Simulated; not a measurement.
# Li₃As: infrared lines

Li₃As (space group Pm3̄m, No. 221), with a = 4.876 Å. Zone-centre modes computed with PBEsol by linear response (a plane-wave cutoff of 420 eV and 6 × 6 × 6 k-points), at the computed lattice constants. Each line is drawn with a width of 12 cm⁻¹, chosen for the plot; the lines are those of transverse modes, and the longitudinal ones of polar modes lie higher.

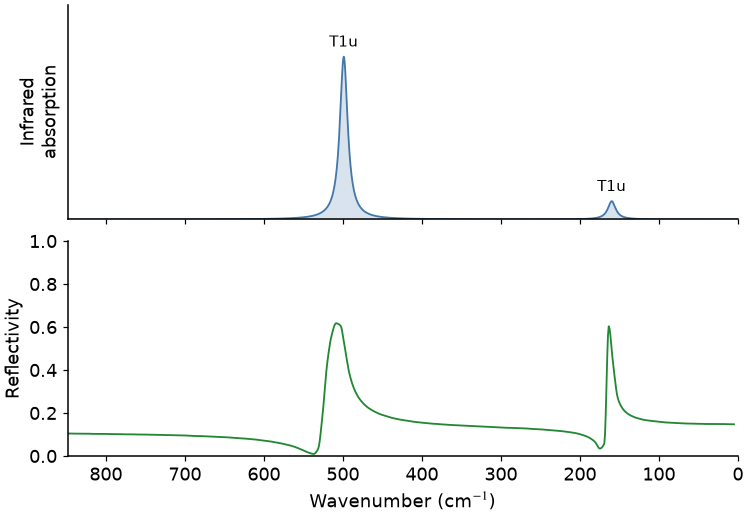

Of the 12 modes at the zone centre three are acoustic. The other 9 lie at three frequencies. The strongest infrared line is the T1u one at 498.9 cm⁻¹. No mode appears in both spectra, as must be in a crystal with inversion symmetry. The mode at 140 cm⁻¹ has next to no strength in either spectrum. The vibrations raise the dielectric constant from 4.07 (electrons alone) to 5.04. The reflectivity treats each mode as an oscillator whose damping is assumed to be 2 % of its frequency.

| frequency (cm⁻¹) | modes | symmetry | infrared (strongest = 100) |
| --- | --- | --- | --- |
| 140.3 | 3 | T2u | 0 |
| 159.7 | 3 | T1u | 11 |
| 498.9 | 3 | T1u | 100 |

This is a hypothetical crystal: its structure was drawn up for calculations, not measured.

Measured cost: 58 s on 4 threads of Intel Xeon Platinum 8488C (Sapphire Rapids), shared host (DFPT phonons and Raman tensors, PBEsol, Li3As, 4 atoms, k-mesh 6×6×6, cutoff 420 eV).
